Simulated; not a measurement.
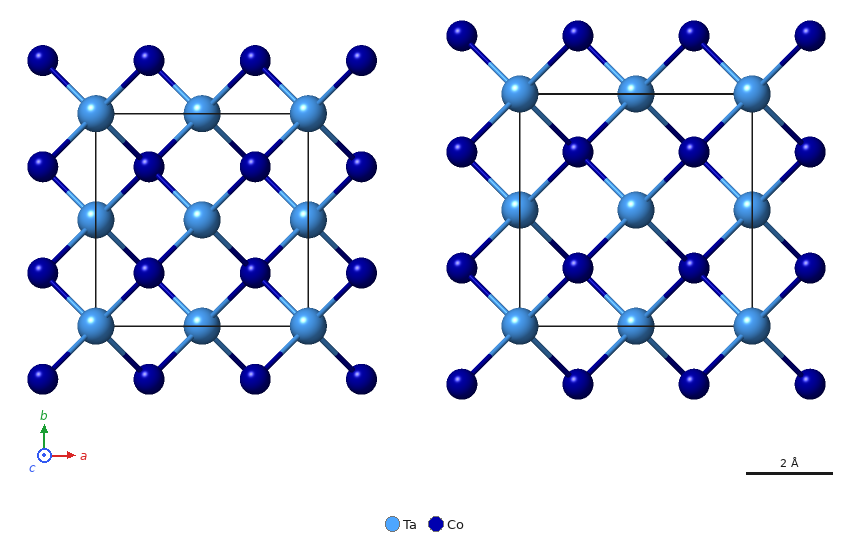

Two geometries of solid TaCo (a generated structure, set up in F-43m) (coarse preliminary run), drawn at one scale. One is the start of a relaxation, the other its converged end. A ball-and-stick model of the conventional cell (4 times the calculation's cell), seen along the c axis. Lengths and directions refer to the drawn axes.

These are results of DFT PBE, scalar-relativistic, plane waves, PAW, not measurements. (plane-wave cutoff 420 eV; k-point mesh 6 × 6 × 6; occupations gaussian; smearing width 0.1 eV; collinear spin; cell and atoms relaxed; force threshold 0.04 eV/Å; at most 70 steps)

> Which one is relaxed?

The right one is the relaxed one. Over 5 accepted moves (7 points after the start) the energy falls by 688 meV per atom. All forces vanish by symmetry, so only the cell relaxes. The pressure goes from 58.66 to 0.37 GPa. At 2 points the geometry stayed and the basis and grid were re-selected for the new cell (energy shift of 21.8 meV per atom at most each time). No atom moves by more than 0.005 Å relative to the cell. Cell: a = b = c 4.965 → 5.426 Å (+9.3 %). Volume +30.5 %. Some distances before and after: Co–Ta 2.150 → 2.350 Å. The space group stays F-43m (No. 216). The program noted that the starting moments weren't kept. The run took 22 s on 1 thread of Intel(R) Xeon(R) 6975P-C (Granite Rapids), with other jobs on the host, peak memory 0.36 GiB.
